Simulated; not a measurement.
## Molecular dynamics, with input and output: CH$_{6}$Sn (part 1 of 3)

- system: CH$_{6}$Sn
- method: RHF/def2-SVP

It belongs to a series of runs on one base structure; here: dynamics from the highest image of the converged band. Figures and captions count atoms from 1; the log counts them from 0 in places.

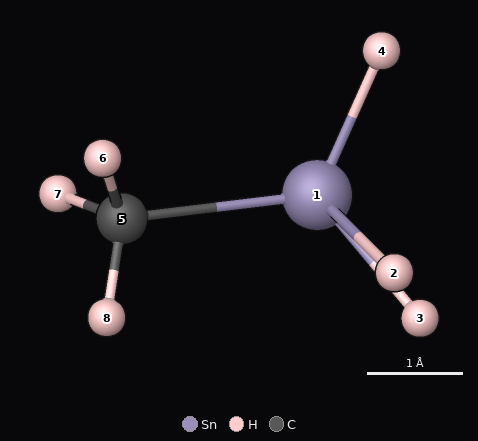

The input geometry (ball-and-stick view, seen at a tilt; atoms are numbered from 1 in the order of the input). Sticks mark near contacts.

### The input
```yaml
crystal:
  periodic: [false, false, false]
  atoms:
    - { symbol: Sn, position_ang: [0.149734, 0.141915, -0.468238] }
    - { symbol: H, position_ang: [0.931589, -0.278188, 1.225795] }
    - { symbol: H, position_ang: [1.713937, 0.012265, 0.26565] }
    - { symbol: H, position_ang: [-0.757892, 1.420138, 0.206687] }
    - { symbol: C, position_ang: [-0.958646, -1.713973, -0.687609] }
    - { symbol: H, position_ang: [-1.764031, -1.767772, 0.041489] }
    - { symbol: H, position_ang: [-1.372343, -1.768622, -1.693171] }
    - { symbol: H, position_ang: [-0.277747, -2.551261, -0.541003] }
basis:
  gaussian: { orbitals: def2-SVP }
hamiltonian:
  xc: hf
md:
  timestep: 0.5
  n_steps: 200
  ensemble: nve
  temperature: 300.0
  initial_velocities: maxwell_boltzmann
  seed: 4611
```

Hardware: 1 thread of Arm Neoverse V2, 24 GiB of memory available, shared host.

Launched with:
```bash
dft run input.yaml --threads 1 --pin off --max-ram 2048MiB --backend cpu --events-out ev --progress --plain --runs-dir out
```

### The program's output
```
Engine: dft, aarch64-unknown-linux-gnu
Functional definition: HF
  exchange = exact_x
  correlation = 0
863 factors; integrals over basis functions are off by at most 3.3e-4 eV
mean field evaluation 1: about -6924.7519 eV, gradient 2.1e1 eV
mean field evaluation 2: about -6924.8165 eV, gradient 2.1e1 eV
mean field evaluation 4: about -6926.2231 eV, gradient 2.0e0 eV
mean field evaluation 8: about -6926.2482 eV, gradient 1.3e-1 eV
mean field -6926.24841830 eV, -254.5349345928 hartree, gradient 1.6e-5 eV, S^2 0.000000; 0 other end points of the search recorded, 0 dependent functions left out
the calculation of the forces begins
reference -6926.24841830 eV, -254.5349345928 hartree; 17, 17 occupied and 53, 53 virtual orbitals, 863 factors
md step     0: t =     0.00 fs  T =   300.0 K  F+E_penalty+E_count = -6926.24841830 eV  E_kin = 0.232668 eV  conserved = -6926.01575030 eV  (35 SCF iters)
these checks for a lower state are left out or cut short: starts, cluster_reference, orbital_swaps, neighbouring_geometries, increment
863 factors; integrals over basis functions are off by at most 3.3e-4 eV
mean field evaluation 16: about -6926.2454 eV, gradient 5.2e-4 eV
mean field -6926.24540234 eV, -254.5348237583 hartree, gradient 3.2e-5 eV, S^2 0.000000; 0 other end points of the search recorded, 0 dependent functions left out
the calculation of the forces begins
reference -6926.24540234 eV, -254.5348237583 hartree; 17, 17 occupied and 53, 53 virtual orbitals, 863 factors
md step     1: t =     0.50 fs  T =   296.2 K  F+E_penalty+E_count = -6926.24540234 eV  E_kin = 0.229698 eV  conserved = -6926.01570470 eV  (32 SCF iters)
[... from here on the SCF iterations and repeated set-up lines of each step are left out, up to the last step ...]
md step     2: t =     1.00 fs  T =   285.5 K  F+E_penalty+E_count = -6926.23704745 eV  E_kin = 0.221461 eV  conserved = -6926.01558655 eV  (32 SCF iters)
md step     3: t =     1.50 fs  T =   270.5 K  F+E_penalty+E_count = -6926.22521230 eV  E_kin = 0.209789 eV  conserved = -6926.01542283 eV  (33 SCF iters)
md step     4: t =     2.00 fs  T =   254.3 K  F+E_penalty+E_count = -6926.21249300 eV  E_kin = 0.197249 eV  conserved = -6926.01524364 eV  (26 SCF iters)
md step     5: t =     2.50 fs  T =   240.7 K  F+E_penalty+E_count = -6926.20174749 eV  E_kin = 0.186673 eV  conserved = -6926.01507484 eV  (26 SCF iters)
md step     6: t =     3.00 fs  T =   233.1 K  F+E_penalty+E_count = -6926.19568565 eV  E_kin = 0.180753 eV  conserved = -6926.01493290 eV  (25 SCF iters)
md step     7: t =     3.50 fs  T =   234.4 K  F+E_penalty+E_count = -6926.19660964 eV  E_kin = 0.181787 eV  conserved = -6926.01482244 eV  (26 SCF iters)
md step     8: t =     4.00 fs  T =   247.1 K  F+E_penalty+E_count = -6926.20634607 eV  E_kin = 0.191610 eV  conserved = -6926.01473636 eV  (26 SCF iters)
md step     9: t =     4.50 fs  T =   273.0 K  F+E_penalty+E_count = -6926.22636814 eV  E_kin = 0.211709 eV  conserved = -6926.01465887 eV  (25 SCF iters)
md step    10: t =     5.00 fs  T =   313.9 K  F+E_penalty+E_count = -6926.25805775 eV  E_kin = 0.243486 eV  conserved = -6926.01457170 eV  (25 SCF iters)
md step    11: t =     5.50 fs  T =   372.0 K  F+E_penalty+E_count = -6926.30300540 eV  E_kin = 0.288542 eV  conserved = -6926.01446322 eV  (31 SCF iters)
md step    12: t =     6.00 fs  T =   449.8 K  F+E_penalty+E_count = -6926.36320352 eV  E_kin = 0.348865 eV  conserved = -6926.01433815 eV  (31 SCF iters)
md step    13: t =     6.50 fs  T =   550.3 K  F+E_penalty+E_count = -6926.44098422 eV  E_kin = 0.426761 eV  conserved = -6926.01422304 eV  (31 SCF iters)
md step    14: t =     7.00 fs  T =   676.2 K  F+E_penalty+E_count = -6926.53861867 eV  E_kin = 0.524456 eV  conserved = -6926.01416273 eV  (31 SCF iters)
md step    15: t =     7.50 fs  T =   829.6 K  F+E_penalty+E_count = -6926.65763339 eV  E_kin = 0.643427 eV  conserved = -6926.01420634 eV  (31 SCF iters)
md step    16: t =     8.00 fs  T =  1010.5 K  F+E_penalty+E_count = -6926.79805758 eV  E_kin = 0.783670 eV  conserved = -6926.01438743 eV  (31 SCF iters)
md step    17: t =     8.50 fs  T =  1216.1 K  F+E_penalty+E_count = -6926.95789984 eV  E_kin = 0.943192 eV  conserved = -6926.01470808 eV  (30 SCF iters)
md step    18: t =     9.00 fs  T =  1441.5 K  F+E_penalty+E_count = -6927.13308834 eV  E_kin = 1.117951 eV  conserved = -6926.01513691 eV  (30 SCF iters)
md step    19: t =     9.50 fs  T =  1679.2 K  F+E_penalty+E_count = -6927.31791302 eV  E_kin = 1.302292 eV  conserved = -6926.01562102 eV  (29 SCF iters)
md step    20: t =    10.00 fs  T =  1920.8 K  F+E_penalty+E_count = -6927.50580022 eV  E_kin = 1.489696 eV  conserved = -6926.01610418 eV  (29 SCF iters)
md step    21: t =    10.50 fs  T =  2157.9 K  F+E_penalty+E_count = -6927.69015131 eV  E_kin = 1.673609 eV  conserved = -6926.01654197 eV  (29 SCF iters)
md step    22: t =    11.00 fs  T =  2382.9 K  F+E_penalty+E_count = -6927.86501725 eV  E_kin = 1.848109 eV  conserved = -6926.01690811 eV  (29 SCF iters)
md step    23: t =    11.50 fs  T =  2589.5 K  F+E_penalty+E_count = -6928.02550356 eV  E_kin = 2.008310 eV  conserved = -6926.01719348 eV  (31 SCF iters)
md step    24: t =    12.00 fs  T =  2772.8 K  F+E_penalty+E_count = -6928.16790977 eV  E_kin = 2.150508 eV  conserved = -6926.01740198 eV  (29 SCF iters)
md step    25: t =    12.50 fs  T =  2929.7 K  F+E_penalty+E_count = -6928.28966556 eV  E_kin = 2.272120 eV  conserved = -6926.01754514 eV  (29 SCF iters)
md step    26: t =    13.00 fs  T =  3057.8 K  F+E_penalty+E_count = -6928.38914682 eV  E_kin = 2.371510 eV  conserved = -6926.01763651 eV  (29 SCF iters)
md step    27: t =    13.50 fs  T =  3156.1 K  F+E_penalty+E_count = -6928.46545920 eV  E_kin = 2.447772 eV  conserved = -6926.01768697 eV  (29 SCF iters)
md step    28: t =    14.00 fs  T =  3224.2 K  F+E_penalty+E_count = -6928.51826787 eV  E_kin = 2.500567 eV  conserved = -6926.01770126 eV  (29 SCF iters)
md step    29: t =    14.50 fs  T =  3262.2 K  F+E_penalty+E_count = -6928.54772753 eV  E_kin = 2.530052 eV  conserved = -6926.01767589 eV  (29 SCF iters)
md step    30: t =    15.00 fs  T =  3271.1 K  F+E_penalty+E_count = -6928.55453156 eV  E_kin = 2.536929 eV  conserved = -6926.01760240 eV  (29 SCF iters)
md step    31: t =    15.50 fs  T =  3252.6 K  F+E_penalty+E_count = -6928.54004505 eV  E_kin = 2.522573 eV  conserved = -6926.01747166 eV  (30 SCF iters)
md step    32: t =    16.00 fs  T =  3209.5 K  F+E_penalty+E_count = -6928.50644888 eV  E_kin = 2.489167 eV  conserved = -6926.01728185 eV  (30 SCF iters)
md step    33: t =    16.50 fs  T =  3145.8 K  F+E_penalty+E_count = -6928.45678230 eV  E_kin = 2.439739 eV  conserved = -6926.01704288 eV  (30 SCF iters)
md step    34: t =    17.00 fs  T =  3066.2 K  F+E_penalty+E_count = -6928.39478753 eV  E_kin = 2.378005 eV  conserved = -6926.01678265 eV  (30 SCF iters)
md step    35: t =    17.50 fs  T =  2975.9 K  F+E_penalty+E_count = -6928.32449906 eV  E_kin = 2.307958 eV  conserved = -6926.01654110 eV  (30 SCF iters)
md step    36: t =    18.00 fs  T =  2879.6 K  F+E_penalty+E_count = -6928.24964786 eV  E_kin = 2.233291 eV  conserved = -6926.01635674 eV  (23 SCF iters)
md step    37: t =    18.50 fs  T =  2781.0 K  F+E_penalty+E_count = -6928.17306507 eV  E_kin = 2.156810 eV  conserved = -6926.01625465 eV  (23 SCF iters)
md step    38: t =    19.00 fs  T =  2682.0 K  F+E_penalty+E_count = -6928.09630204 eV  E_kin = 2.080066 eV  conserved = -6926.01623555 eV  (23 SCF iters)
md step    39: t =    19.50 fs  T =  2583.1 K  F+E_penalty+E_count = -6928.01962672 eV  E_kin = 2.003351 eV  conserved = -6926.01627534 eV  (23 SCF iters)
md step    40: t =    20.00 fs  T =  2483.5 K  F+E_penalty+E_count = -6927.94239969 eV  E_kin = 1.926065 eV  conserved = -6926.01633484 eV  (23 SCF iters)
md step    41: t =    20.50 fs  T =  2381.9 K  F+E_penalty+E_count = -6927.86368144 eV  E_kin = 1.847307 eV  conserved = -6926.01637458 eV  (23 SCF iters)
md step    42: t =    21.00 fs  T =  2277.7 K  F+E_penalty+E_count = -6927.78284864 eV  E_kin = 1.766482 eV  conserved = -6926.01636686 eV  (23 SCF iters)
md step    43: t =    21.50 fs  T =  2171.0 K  F+E_penalty+E_count = -6927.70002589 eV  E_kin = 1.683723 eV  conserved = -6926.01630281 eV  (23 SCF iters)
md step    44: t =    22.00 fs  T =  2063.1 K  F+E_penalty+E_count = -6927.61622587 eV  E_kin = 1.600034 eV  conserved = -6926.01619197 eV  (31 SCF iters)
md step    45: t =    22.50 fs  T =  1956.2 K  F+E_penalty+E_count = -6927.53319891 eV  E_kin = 1.517142 eV  conserved = -6926.01605712 eV  (31 SCF iters)
md step    46: t =    23.00 fs  T =  1853.0 K  F+E_penalty+E_count = -6927.45307224 eV  E_kin = 1.437145 eV  conserved = -6926.01592684 eV  (31 SCF iters)
md step    47: t =    23.50 fs  T =  1756.2 K  F+E_penalty+E_count = -6927.37789975 eV  E_kin = 1.362072 eV  conserved = -6926.01582737 eV  (32 SCF iters)
md step    48: t =    24.00 fs  T =  1667.8 K  F+E_penalty+E_count = -6927.30924809 eV  E_kin = 1.293471 eV  conserved = -6926.01577661 eV  (31 SCF iters)
md step    49: t =    24.50 fs  T =  1588.7 K  F+E_penalty+E_count = -6927.24792126 eV  E_kin = 1.232141 eV  conserved = -6926.01578005 eV  (30 SCF iters)
md step    50: t =    25.00 fs  T =  1519.0 K  F+E_penalty+E_count = -6927.19389165 eV  E_kin = 1.178064 eV  conserved = -6926.01582808 eV  (31 SCF iters)
md step    51: t =    25.50 fs  T =  1457.7 K  F+E_penalty+E_count = -6927.14646970 eV  E_kin = 1.130572 eV  conserved = -6926.01589724 eV  (32 SCF iters)
md step    52: t =    26.00 fs  T =  1403.8 K  F+E_penalty+E_count = -6927.10469640 eV  E_kin = 1.088743 eV  conserved = -6926.01595363 eV  (32 SCF iters)
md step    53: t =    26.50 fs  T =  1356.4 K  F+E_penalty+E_count = -6927.06789619 eV  E_kin = 1.051937 eV  conserved = -6926.01595908 eV  (32 SCF iters)
md step    54: t =    27.00 fs  T =  1315.7 K  F+E_penalty+E_count = -6927.03627860 eV  E_kin = 1.020398 eV  conserved = -6926.01588016 eV  (32 SCF iters)
md step    55: t =    27.50 fs  T =  1283.9 K  F+E_penalty+E_count = -6927.01144145 eV  E_kin = 0.995744 eV  conserved = -6926.01569793 eV  (32 SCF iters)
md step    56: t =    28.00 fs  T =  1265.2 K  F+E_penalty+E_count = -6926.99662275 eV  E_kin = 0.981206 eV  conserved = -6926.01541689 eV  (32 SCF iters)
md step    57: t =    28.50 fs  T =  1265.5 K  F+E_penalty+E_count = -6926.99657121 eV  E_kin = 0.981500 eV  conserved = -6926.01507090 eV  (31 SCF iters)
md step    58: t =    29.00 fs  T =  1292.3 K  F+E_penalty+E_count = -6927.01695256 eV  E_kin = 1.002226 eV  conserved = -6926.01472667 eV  (31 SCF iters)
md step    59: t =    29.50 fs  T =  1352.3 K  F+E_penalty+E_count = -6927.06326910 eV  E_kin = 1.048791 eV  conserved = -6926.01447786 eV  (32 SCF iters)
md step    60: t =    30.00 fs  T =  1450.5 K  F+E_penalty+E_count = -6927.13940039 eV  E_kin = 1.124973 eV  conserved = -6926.01442710 eV  (31 SCF iters)
md step    61: t =    30.50 fs  T =  1587.8 K  F+E_penalty+E_count = -6927.24607510 eV  E_kin = 1.231427 eV  conserved = -6926.01464857 eV  (30 SCF iters)
md step    62: t =    31.00 fs  T =  1759.6 K  F+E_penalty+E_count = -6927.37981587 eV  E_kin = 1.364665 eV  conserved = -6926.01515050 eV  (30 SCF iters)
md step    63: t =    31.50 fs  T =  1956.1 K  F+E_penalty+E_count = -6927.53290445 eV  E_kin = 1.517050 eV  conserved = -6926.01585430 eV  (30 SCF iters)
md step    64: t =    32.00 fs  T =  2163.6 K  F+E_penalty+E_count = -6927.69459710 eV  E_kin = 1.677976 eV  conserved = -6926.01662065 eV  (30 SCF iters)
md step    65: t =    32.50 fs  T =  2367.2 K  F+E_penalty+E_count = -6927.85322144 eV  E_kin = 1.835920 eV  conserved = -6926.01730120 eV  (30 SCF iters)
md step    66: t =    33.00 fs  T =  2553.8 K  F+E_penalty+E_count = -6927.99838102 eV  E_kin = 1.980588 eV  conserved = -6926.01779296 eV  (32 SCF iters)
md step    67: t =    33.50 fs  T =  2713.4 K  F+E_penalty+E_count = -6928.12249437 eV  E_kin = 2.104433 eV  conserved = -6926.01806155 eV  (30 SCF iters)
md step    68: t =    34.00 fs  T =  2840.8 K  F+E_penalty+E_count = -6928.22130903 eV  E_kin = 2.203174 eV  conserved = -6926.01813474 eV  (30 SCF iters)
md step    69: t =    34.50 fs  T =  2933.9 K  F+E_penalty+E_count = -6928.29349947 eV  E_kin = 2.275426 eV  conserved = -6926.01807355 eV  (30 SCF iters)
md step    70: t =    35.00 fs  T =  2993.7 K  F+E_penalty+E_count = -6928.33976432 eV  E_kin = 2.321822 eV  conserved = -6926.01794202 eV  (30 SCF iters)
md step    71: t =    35.50 fs  T =  3022.4 K  F+E_penalty+E_count = -6928.36187551 eV  E_kin = 2.344089 eV  conserved = -6926.01778610 eV  (30 SCF iters)
md step    72: t =    36.00 fs  T =  3022.8 K  F+E_penalty+E_count = -6928.36199859 eV  E_kin = 2.344374 eV  conserved = -6926.01762441 eV  (30 SCF iters)
md step    73: t =    36.50 fs  T =  2997.8 K  F+E_penalty+E_count = -6928.34241303 eV  E_kin = 2.324960 eV  conserved = -6926.01745333 eV  (30 SCF iters)
md step    74: t =    37.00 fs  T =  2950.5 K  F+E_penalty+E_count = -6928.30557402 eV  E_kin = 2.288315 eV  conserved = -6926.01725914 eV  (30 SCF iters)
md step    75: t =    37.50 fs  T =  2884.8 K  F+E_penalty+E_count = -6928.25433174 eV  E_kin = 2.237302 eV  conserved = -6926.01702977 eV  (30 SCF iters)
md step    76: t =    38.00 fs  T =  2804.8 K  F+E_penalty+E_count = -6928.19208594 eV  E_kin = 2.175312 eV  conserved = -6926.01677412 eV  (30 SCF iters)
md step    77: t =    38.50 fs  T =  2715.6 K  F+E_penalty+E_count = -6928.12265872 eV  E_kin = 2.106139 eV  conserved = -6926.01651962 eV  (30 SCF iters)
md step    78: t =    39.00 fs  T =  2622.0 K  F+E_penalty+E_count = -6928.04985483 eV  E_kin = 2.033544 eV  conserved = -6926.01631098 eV  (30 SCF iters)
md step    79: t =    39.50 fs  T =  2528.0 K  F+E_penalty+E_count = -6927.97680809 eV  E_kin = 1.960623 eV  conserved = -6926.01618482 eV  (29 SCF iters)
md step    80: t =    40.00 fs  T =  2436.0 K  F+E_penalty+E_count = -6927.90540802 eV  E_kin = 1.889249 eV  conserved = -6926.01615893 eV  (29 SCF iters)
md step    81: t =    40.50 fs  T =  2346.5 K  F+E_penalty+E_count = -6927.83604489 eV  E_kin = 1.819824 eV  conserved = -6926.01622049 eV  (29 SCF iters)
md step    82: t =    41.00 fs  T =  2258.3 K  F+E_penalty+E_count = -6927.76780765 eV  E_kin = 1.751475 eV  conserved = -6926.01633302 eV  (29 SCF iters)
md step    83: t =    41.50 fs  T =  2169.5 K  F+E_penalty+E_count = -6927.69904225 eV  E_kin = 1.682590 eV  conserved = -6926.01645211 eV  (29 SCF iters)
md step    84: t =    42.00 fs  T =  2077.8 K  F+E_penalty+E_count = -6927.62803132 eV  E_kin = 1.611489 eV  conserved = -6926.01654219 eV  (29 SCF iters)
md step    85: t =    42.50 fs  T =  1981.7 K  F+E_penalty+E_count = -6927.55352986 eV  E_kin = 1.536940 eV  conserved = -6926.01658996 eV  (30 SCF iters)
md step    86: t =    43.00 fs  T =  1880.4 K  F+E_penalty+E_count = -6927.47497248 eV  E_kin = 1.458367 eV  conserved = -6926.01660521 eV  (30 SCF iters)
md step    87: t =    43.50 fs  T =  1773.8 K  F+E_penalty+E_count = -6927.39232794 eV  E_kin = 1.375714 eV  conserved = -6926.01661353 eV  (30 SCF iters)
md step    88: t =    44.00 fs  T =  1662.1 K  F+E_penalty+E_count = -6927.30571228 eV  E_kin = 1.289069 eV  conserved = -6926.01664353 eV  (32 SCF iters)
md step    89: t =    44.50 fs  T =  1545.0 K  F+E_penalty+E_count = -6927.21495441 eV  E_kin = 1.198240 eV  conserved = -6926.01671478 eV  (31 SCF iters)
md step    90: t =    45.00 fs  T =  1421.5 K  F+E_penalty+E_count = -6927.11931126 eV  E_kin = 1.102485 eV  conserved = -6926.01682663 eV  (30 SCF iters)
```

Cost: the run behind this (8 atoms in its input) took 3.4 min (wall time) on one thread of Arm Neoverse V2. The machine was shared with other jobs. The program was a development build.
